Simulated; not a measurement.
## Electronic structure of B2F4 (SMILES FB(F)B(F)F) in real space

```json
{"atom": "B", "x (Å)": "-1.6411", "y (Å)": "-0.8029", "z (Å)": "1.8424"}
{"atom": "B", "x (Å)": "-2.4465", "y (Å)": "0.1881", "z (Å)": "0.6793"}
{"atom": "F", "x (Å)": "-2.2735", "y (Å)": "-1.2818", "z (Å)": "2.8927"}
{"atom": "F", "x (Å)": "-0.3679", "y (Å)": "-1.1125", "z (Å)": "1.7174"}
{"atom": "F", "x (Å)": "-3.7228", "y (Å)": "0.4872", "z (Å)": "0.7975"}
{"atom": "F", "x (Å)": "-1.8112", "y (Å)": "0.6769", "z (Å)": "-0.3647"}
```

Geometry: PBE0-D3(BJ)/def2-SVP.

These are results of isolated molecule in a Gaussian basis; Kohn-Sham density functional theory, functional PBE0, not measurements.

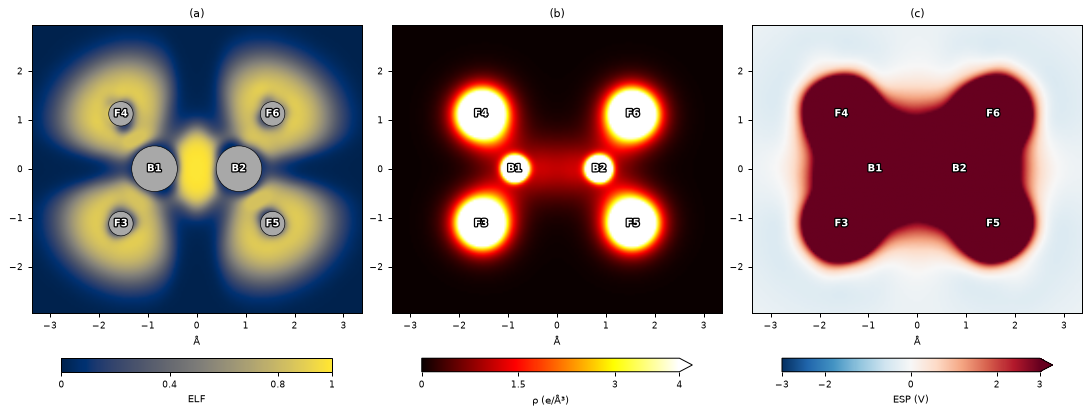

Figure 1. (a) ELF; (b) total electron density; (c) molecular electrostatic potential on the molecular plane. Grey discs cover the atomic cores in the ELF map.

Q: What do the fields say about this system?

A: The plane passes through B and F nuclei.
B–F (1.32 Å): the density is about 2.3 e/Å³ at the midpoint; the ELF peaks at about 0.85 between the atoms: a polar covalent bond.
B–B (1.73 Å): ρ is about 1.1 e/Å³ halfway; the ELF peaks at about 1 between the atoms; localised, covalent bonding.
The ELF also peaks beside F5, F3, F6 and F4, away from the bonds: lone-pair regions.
In this plane, outside the dense part of the molecule, the potential is most negative (−0.4 V) near F3, F4, F5 and F6.

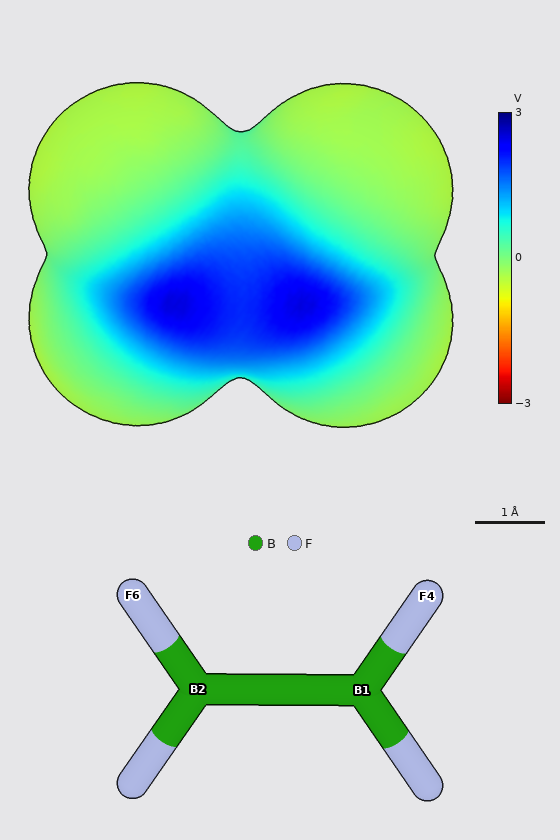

Figure 2. The molecular electrostatic potential painted on the density surface at 0.002 e/bohr³, seen at a tilt; the colour scale runs from red (negative) to blue (positive). The bare structure is drawn below in the same view.

Q: Where is the surface potential most negative and most positive?

A: The most negative region (about −0.4 V) lies over F3, F4, F5 and F6, the most positive (about +2.5 V) over B1 and B2.

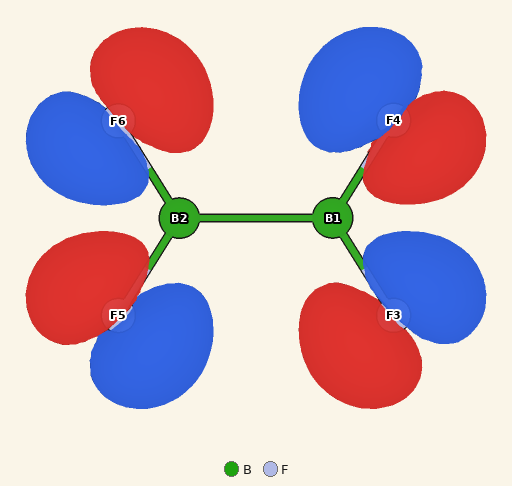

Figure 3. The HOMO−1 at ±0.1 Å⁻³ᐟ² (blue and red are the two phases), seen at a tilt.

Q: What is the character of this orbital?

A: By Hirshfeld shares it lies mainly on F4 (about 25 %), F3 (about 25 %), F6 (about 25 %) and F5 (about 25 %); it is symmetric in the molecular plane (an in-plane orbital: σ, lone-pair or in-plane π type); it is gerade (even under inversion); largely a combination of lone pairs on F4, F3, F6 and F5. Its energy is −12.36 eV.

The run behind this (6 atoms in its input) needed 14 s on one thread of Arm Neoverse V1. Launch command: `dft run input.yaml --threads 1 --pin off --max-ram 2610MiB --events-out events.jsonl --progress --plain --runs-dir runs`. The host was shared, so the time is rough. The program was a development build.
